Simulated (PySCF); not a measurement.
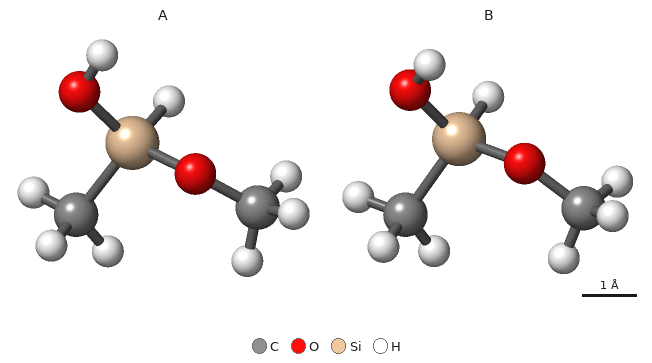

Two geometries of C$_{2}$H$_{8}$O$_{2}$Si, drawn at one scale. One is the start of a relaxation, the other its converged end. Style: ball-and-stick. Shown at a tilt.

These are results of PBE0-D3(BJ)/def2-SVP geometry optimisation, gas phase in PySCF 2.14.0, density-fitted response routines, not measurements. 

Which one is relaxed?

Structure A is the relaxed one. The start comes from GFN2-xTB. Its atoms were then displaced at random by about 0.01 Å. The atom that moves furthest after the best rigid fit is an H atom (0.24 Å). Largest moves by element: H 0.24 Å, O 0.23 Å, Si 0.12 Å, C 0.06 Å. Some distances before and after: H–Si 1.448 → 1.500 Å, O–Si 1.614 → 1.655 Å, C–O 1.422 → 1.397 Å, C–H 1.076 → 1.101 Å. Bond angles that change, for instance: Si–O–H 121.6° → 116.4°, O–Si–O 103.3° → 107.3°, H–C–H 111.5° → 107.6°. Among other motions, groups turn about O–Si by about 25°. Over 9 geometry steps the energy falls by 17.0 kJ/mol.

The PBE0-D3(BJ)/def2-SVP geometry optimisation behind this (13 atoms in its input) took 76 s of wall time on one thread of Arm Neoverse N1, with a peak memory of 0.48 GiB. The host was shared with other jobs.
